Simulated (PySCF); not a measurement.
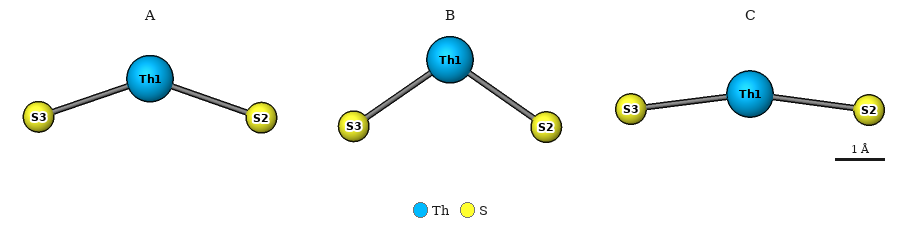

3 geometries from one relaxation of ThS$_{2}$, in shuffled order. Style: ball-and-stick. Shown face on.

The start is a saddle point found before, displaced along its imaginary mode.

The calculation used RKS BP86, Th Stuttgart RSC 1997 with ECP60, S def2-SVP; non-relativistic Hamiltonian with scalar-relativistic core potentials; density fitting in PySCF. Set-up: symmetry kept (C2v).

Question: Order the frames from highest to lowest energy.

Answer: C, A, B. They are steps 0, 2, 8, at +63.1 kJ/mol, +31.5 kJ/mol relative to the last. Over 8 geometry steps the energy falls by 63.1 kJ/mol. Largest force component: 0.46 eV/Å at the start, 0.0046 eV/Å at the end. The forces were under the threshold at step 6 (counted from 0), but the run went on from there. The atom that moves furthest after the best rigid fit is Th1 (0.70 Å). Largest moves by element: Th 0.70 Å, S 0.59 Å. Near-neighbour distances that change, for instance: Th1–S2 2.480 → 2.417 Å. Bond angles that change, for instance: S2–Th1–S3 165.2° → 110.8°.

The PySCF run behind this (3 atoms in its input) needed 48 s on 2 threads of Arm Neoverse V2. The host was shared with other jobs.
